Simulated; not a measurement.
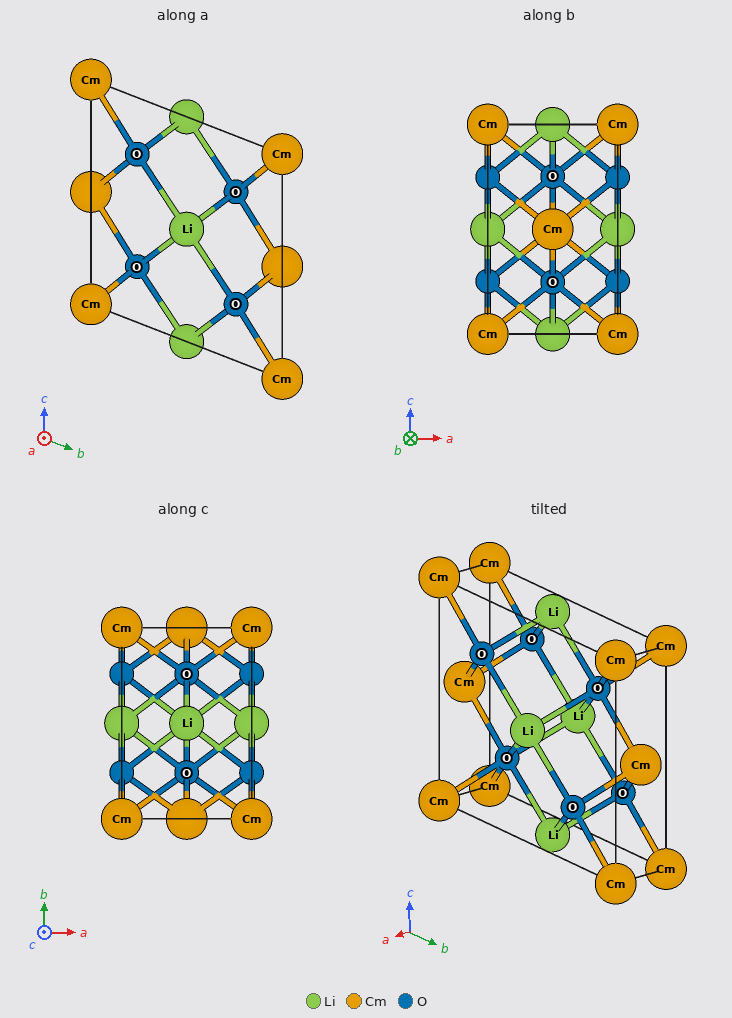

Structure drawing (ball-and-stick), viewed along the a axis, along the b axis, along the c axis and slightly off an axis. The unit cell is outlined; an atom on or near a face, edge or corner is repeated at each equivalent position.

Lattice parameters: a = 3.485 Å, b = 5.511 Å, c = 6.033 Å, α = 111.29°, β = 90.00°, γ = 90.00°. Put a along x and b in the xy plane.

Q: Write the structure as a POSCAR file, with free fractional coordinates to two decimals.

A:
```
Li Cm O
1.0
     3.485    0.000    0.000
     0.000    5.511    0.000
     0.000   -2.191    5.621
Li Cm O
2 2 4
Direct
  0.00 0.50 0.50
  0.50 0.50 0.00
  0.00 0.00 0.00
  0.50 0.00 0.50
  0.00 0.76 0.25
  0.00 0.24 0.75
  0.50 0.76 0.75
  0.50 0.24 0.25
```

Origin of the cell: a structure type filled with these elements by a generator (whether the compound takes this form wasn't checked). It was relaxed at fixed volume with the program, DFT PBE, scalar-relativistic, plane waves, PAW.

Time and hardware: the PBE fixed-volume relaxation behind this (8 atoms in its input) took 2.2 min (wall time) on 2 threads (processor not recorded). The program was a development build.
